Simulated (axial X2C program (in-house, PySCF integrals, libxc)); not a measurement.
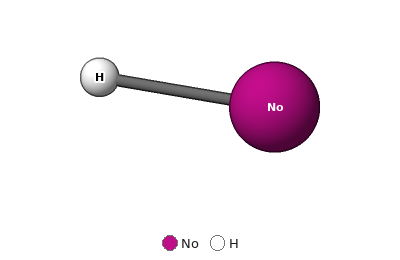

The molecule at the reference distance of 1.937 Å.

**Run report: NoH⁺, relativistic diatomic calculation**

- system: NoH⁺. The reference is closed-shell NoH⁺; the roots are vertical excitation energies. The distance is the PBE0 minimum at charge 1.
- method: EOM-EE-CCSD, two-component X2C with atomic mean-field Coulomb and Gaunt terms, No dyall-cv3z, H dyall-av3z (cores contracted) (axial X2C program (in-house, PySCF integrals, libxc))

## Log
```
two-component X2C + atomic mean field  HF
basis functions 244  fitting functions 1096  grid points 5070
iter        total energy     max residual
   1     -36680.181443930     2.39e+00
   2     -36680.227609299     1.67e-02
   3     -36680.227869135     2.25e-01
   4     -36680.230248895     1.88e-02
   5     -36680.230304970     6.86e-04
   6     -36680.230322470     3.41e-03
   7     -36680.230324000     8.86e-04
   8     -36680.230324592     3.54e-04
   9     -36680.230324692     2.08e-04
  10     -36680.230324710     3.91e-05
  11     -36680.230324713     1.54e-05
  12     -36680.230324713     8.45e-06
  13     -36680.230324713     4.50e-07
converged
one-electron -49619.23149939  Coulomb 13539.76440550  exact exchange -584.32277877  xc functional 0.00000000  nuclear repulsion 27.86581080  atomic mean-field constant -44.30626285
correlated 16  virtual 300  natural virtual 88  E(MP2) -0.703072419  MP2 remainder -0.102059990
iter   CCSD correlation   residual
   1     -0.520369803   1.49e-01
   2     -0.539544375   5.98e-02
   3     -0.542125237   2.53e-02
   4     -0.541382777   1.16e-02
   5     -0.541564645   5.93e-03
   6     -0.541659732   1.70e-03
   7     -0.541658481   6.90e-04
   8     -0.541646879   2.62e-04
   9     -0.541655698   1.31e-04
  10     -0.541652180   6.59e-05
  11     -0.541653217   3.05e-05
  12     -0.541653128   1.54e-05
  13     -0.541652995   7.29e-06
  14     -0.541653036   3.25e-06
  15     -0.541652981   1.70e-06
  16     -0.541652964   9.42e-07
(T) -0.011298706664821731  T1 0.0238  D1 0.0620  max T2 0.073
EOM-EE-CCSD roots
2*Omega      energy/Eh   energy/eV  one-particle weight
    0       0.10992569      2.9912      0.961
    0       0.14635685      3.9826      0.877
    0       0.18822385      5.1218      0.950
    0       0.19410429      5.2818      0.931
    0       0.20392374      5.5490      0.928
    2       0.11010888      2.9962      0.960
    2       0.18828590      5.1235      0.950
    2       0.19163038      5.2145      0.949
    2       0.20841577      5.6713      0.925
    4       0.18874194      5.1359      0.951
    4       0.19316113      5.2562      0.951
    4       0.21646239      5.8902      0.929
    6       0.19204182      5.2257      0.952
```

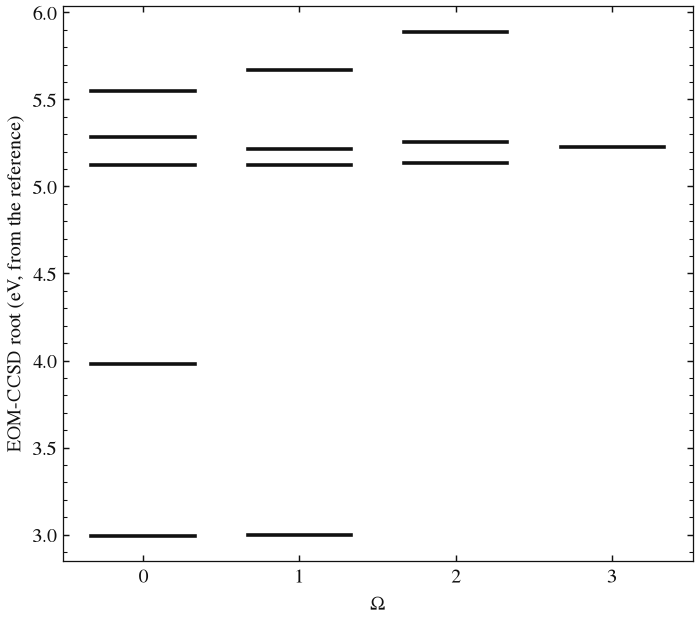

EOM-CCSD roots by Ω at 1.94 Å. The lowest has Ω = 0 and lies at 2.991 eV, with one-particle weight 0.96.

## The input
```
{"zs": [102, 1], "q": 1, "bas": ["dyall-cv3z", "dyall-av3z"], "r0": 2.08, "eom": "ee", "thr": -1.0, "nmax": 88}
```

The line is the task of a batch: nuclear charges, charge, bases, a first guess of the distance and further settings. This report covers the levels named above. The log is that of the reference distance 1.937 Å.

The run was one of a batch that the task file lists, launched with:
```bash
python <driver script> task.json out
```

## Key numbers

- outcome: converged
- HF energy of the reference NoH⁺: −36680.23032 hartree
- MP2 energy of the reference NoH⁺: −36680.93340 hartree
- CCSD energy of the reference NoH⁺ (with the MP2 share of the virtual spinors left out of the coupled-cluster step): −36680.87404 hartree
- CCSD(T) energy of the reference NoH⁺: −36680.88534 hartree
- T1 diagnostic (spinor form; for a closed shell √2 times the usual value): 0.024
- hardware: 1 thread of Arm Neoverse N1, 24 GiB of memory available, shared host
- wall time: 2.1 min
- peak memory: 0.99 GiB
